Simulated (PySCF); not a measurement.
Run report: C₃H₁₁FSi₂, excited-state calculation

- system: C₃H₁₁FSi₂
- method: TDDFT PBE0/def2-SVPD, vertical, gas phase, core orbitals frozen in the response (PySCF 2.14.0)

The geometry comes from this level: GFN2-xTB.

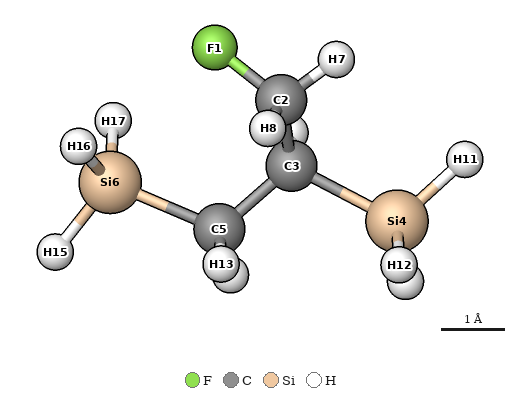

Fig. 1: The structure as given in the input (ball-and-stick view, seen at a tilt; atoms are numbered from 1 in the order of the input). Bond lengths as drawn: C–C 1.51 to 1.53 Å, C–F 1.38 Å, C–H 1.09 to 1.10 Å, C–Si 1.91 Å and H–Si 1.46 to 1.47 Å.

Key numbers:

```csv
quantity,value
outcome,converged
total energy,−798.926633 hartree
HOMO,−8.04 eV
LUMO,0.20 eV
dipole moment,1.81 D
mean polarisability,92.98 a.u.
lowest singlet excitation,7.12 eV
hardware,"1 CPU thread, shared host"
wall time,33 s
peak memory,0.85 GiB
```

Input:
```
{"job": {"kind": "uv", "xc": "PBE0", "basis": "def2-SVPD", "nstates": 6, "ntriplets": 2}, "charge": 0, "multiplicity": 1}
F      0.589633    -2.073945    -0.418387
C     -0.466189    -1.479432     0.243520
C     -0.532364     0.003723    -0.058292
Si    -2.201772     0.726071     0.523444
C      0.639939     0.759107     0.573247
Si     2.375822     0.182717     0.020719
H     -1.364935    -2.007184    -0.092430
H     -0.305446    -1.667241     1.309782
H     -0.458199     0.108645    -1.146495
H     -2.240341     2.141751     0.161013
H     -3.301247     0.005148    -0.120156
H     -2.302672     0.577398     1.976427
H      0.564076     0.691308     1.661369
H      0.534465     1.818188     0.327706
H      3.304258     1.267428     0.363961
H      2.782512    -1.021164     0.740173
H      2.375464    -0.020487    -1.426050
```

The first line tells a small driver script what to run in PySCF; the rest is the geometry in Å.

Command:
```bash
OMP_NUM_THREADS=1 python <driver script> task.json out
```

Log:
```
coarse grid: 14416 points
cycle   1  E = -798.7802932693  dE =  1.941e-01  |g| = 4.583e-01  |ddm| = 4.919e+00
cycle   2  E = -798.7498627066  dE =  3.043e-02  |g| = 6.233e-01  |ddm| = 1.213e+00
cycle   3  E = -798.8236873624  dE = -7.382e-02  |g| = 4.885e-02  |ddm| = 6.273e-01
cycle   4  E = -798.8239940064  dE = -3.066e-04  |g| = 2.345e-02  |ddm| = 8.289e-02
cycle   5  E = -798.8241108569  dE = -1.169e-04  |g| = 6.571e-03  |ddm| = 3.763e-02
cycle   6  E = -798.8241217435  dE = -1.089e-05  |g| = 6.499e-04  |ddm| = 1.216e-02
cycle   7  E = -798.8241218673  dE = -1.238e-07  |g| = 1.979e-04  |ddm| = 1.856e-03
final grid: 128176 points
cycle   8  E = -798.9266218488  dE = -3.314e-05  |g| = 6.652e-03  |ddm| = 9.871e-02
cycle   9  E = -798.9266125162  dE =  9.333e-06  |g| = 9.303e-03  |ddm| = 2.086e-02
cycle  10  E = -798.9266326751  dE = -2.016e-05  |g| = 6.724e-04  |ddm| = 1.143e-02
cycle  11  E = -798.9266327560  dE = -8.091e-08  |g| = 2.176e-04  |ddm| = 1.055e-03
cycle  12  E = -798.9266327647  dE = -8.722e-09  |g| = 5.586e-05  |ddm| = 3.179e-04
cycle  13  E = -798.9266327654  dE = -7.058e-10  |g| = 1.987e-05  |ddm| = 1.218e-04
```

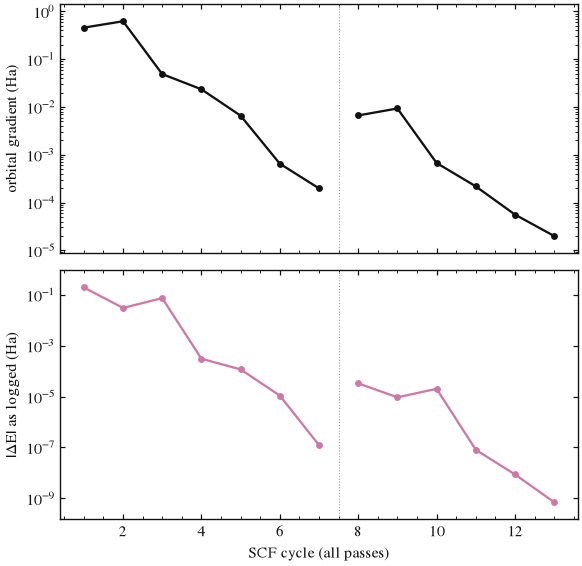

Fig. 2: Convergence of the self-consistent field: orbital gradient and size of the energy change against the SCF cycle. The dotted line marks the change from a coarse to the final integration grid. The first 7 cycles use a coarse grid, the final grid takes over at cycle 8, and the field converges after 13 cycles in all.

```
converged SCF energy = -798.9266327654

Static polarisability (au): isotropic 92.984, principal 79.455 87.546 111.951

Singlet excitations
state   eV       nm        f      main configurations
  1   7.1181    174.2   0.00096   H->L 0.99
  2   7.6646    161.8   0.01651   H->L+1 0.47, H->L+2 0.43
  3   7.8380    158.2   0.23062   H->L+2 0.48, H->L+1 0.23, H->L+3 0.14
  4   7.9623    155.7   0.00634   H->L+4 0.79
  5   8.0227    154.5   0.25588   H->L+3 0.74, H->L+1 0.18
  6   8.1570    152.0   0.00041   H-1->L 0.87

Triplet excitations (Tamm-Dancoff, eV): 6.7928 7.2468
```

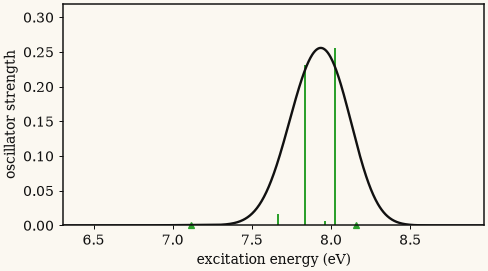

Fig. 3: Computed excitations as sticks (degenerate states added up, dark ones marked on the axis), with a Gaussian envelope of 0.35 eV full width at half maximum, scaled to the tallest. Of the 6 states the lowest lies at 7.12 eV (f = 0.001); the strongest line is at 8.02 eV, or 155 nm (f = 0.256).

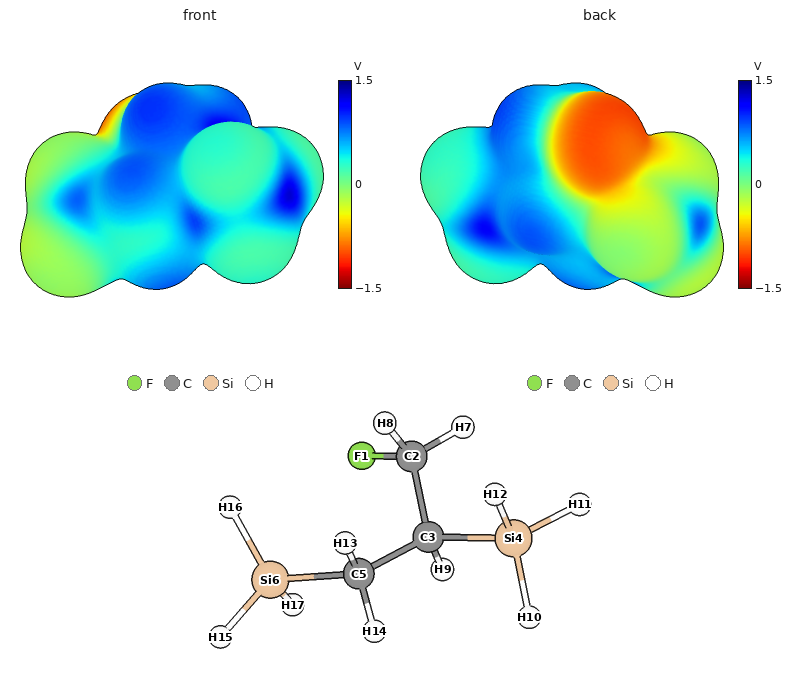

Fig. 4: The electrostatic potential painted on the density surface at 0.002 e/bohr³, seen at a tilt and from behind; red is negative and blue positive. The bare structure is drawn below in the same view. Its dipole moment is 1.81 D.

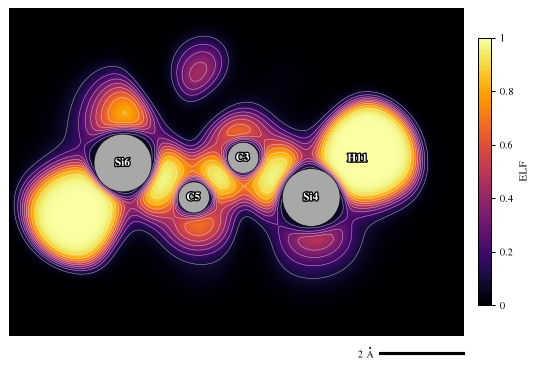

Fig. 5: ELF on the plane of atoms C3, C5 and Si6. Grey discs, where drawn, cover atomic cores. Si–H (1.46 Å): the ELF climbs to about 1 towards the hydrogen, as it does in any bond to H.

Hardware used: one thread of Intel Xeon 6975P-C. The machine was shared with other jobs.
